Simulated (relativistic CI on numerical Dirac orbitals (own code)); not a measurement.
Bk⁵⁺: relativistic CI calculation

System: Bk⁵⁺.
Method: Dirac-Coulomb-Breit CI, KLI orbitals optimised for each configuration, model QED (radiative potential, 1s self-energy scaled to tabulated hydrogen-like ionisation energies), valence Slater integrals scaled by 0.85, P86 correlation energy added to each configuration, no configuration mixing (relativistic CI on numerical Dirac orbitals, in-house).

## Input
```
atom Bk  Z=97  charge=5  electrons=92
nucleus A=247  rms_radius_fm=5.8153
hamiltonian dirac-coulomb  breit=on  qed=on  c_scale=1
orbitals kli  potential=per-configuration
slater_scale 0.85
correlation p86
mixing off
configurations
  [Rn] 5f6
  [Rn] 5f5 7s
  [Rn] 5f5 7p
  [Rn] 5f5 8s
  [Xe] 4f14 5d10 5f7 6s 6p6
end
```

Hardware: 1 CPU thread, shared host.

Launched within a batch (the task file carries these settings):
```bash
python <driver script> task.json out
```

The program writes its results to a structured record and prints no log; tables and figures of this report are taken from that record.

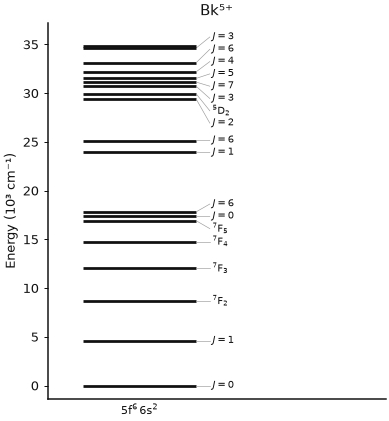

**Figure 1.** Level diagram of Bk VI (Bk⁵⁺). The lowest level is 5f⁶ 6s² [(5f₅/₂)⁶] J = 0. The first excited level, 5f⁶ 6s² [(5f₅/₂)⁵ 5f₇/₂] J = 1, lies at 4,590 cm⁻¹. All levels drawn have even parity, so no electric dipole line joins them. The levels are in intermediate coupling, nearer LS (mean leading weight 52 % in LS and 50 % in jj).

| Configuration | Level | E (cm⁻¹) |
| --- | --- | --- |
| 5f⁶ 6s² | [(5f₅/₂)⁶] J = 0 | 0 |
| 5f⁶ 6s² | [(5f₅/₂)⁵ 5f₇/₂] J = 1 | 4,593 |
| 5f⁶ 6s² | ⁷F₂ | 8,681 |
| 5f⁶ 6s² | ⁷F₃ | 12,020 |
| 5f⁶ 6s² | ⁷F₄ | 14,780 |
| 5f⁶ 6s² | ⁷F₅ | 16,910 |
| 5f⁶ 6s² | J = 0 (even, mixed) | 17,360 |
| 5f⁶ 6s² | J = 6 (even, mixed) | 17,840 |
| 5f⁶ 6s² | J = 1 (even, mixed) | 23,950 |
| 5f⁶ 6s² | J = 6 (even, mixed) | 25,120 |
| 5f⁶ 6s² | J = 2 (even, mixed) | 29,380 |
| 5f⁶ 6s² | ⁵D₂ | 29,920 |
| 5f⁶ 6s² | J = 3 (even, mixed) | 30,700 |
| 5f⁶ 6s² | [(5f₅/₂)⁴ (5f₇/₂)²] J = 7 | 31,140 |
| 5f⁶ 6s² | J = 5 (even, mixed) | 31,520 |
| 5f⁶ 6s² | J = 4 (even, mixed) | 32,200 |
| 5f⁶ 6s² | J = 6 (even, mixed) | 33,140 |
| 5f⁶ 6s² | J = 3 (even, mixed) | 34,640 |

## Key numbers

- outcome: converged
- lowest level: 5f⁶ 6s² [(5f₅/₂)⁶] J = 0
- first excited level: 5f⁶ 6s² [(5f₅/₂)⁵ 5f₇/₂] J = 1, 4,593 cm⁻¹
- levels computed: 2909
- SCF iterations: 49
- wall time: 2.1 s

## Notes

Caveats: configurations can be misplaced by up to about 7 % of their energy; only a limited list of configurations is included, so lower levels can be missing; not all moves of one electron into or out of the f shell are listed, so low levels are missing.
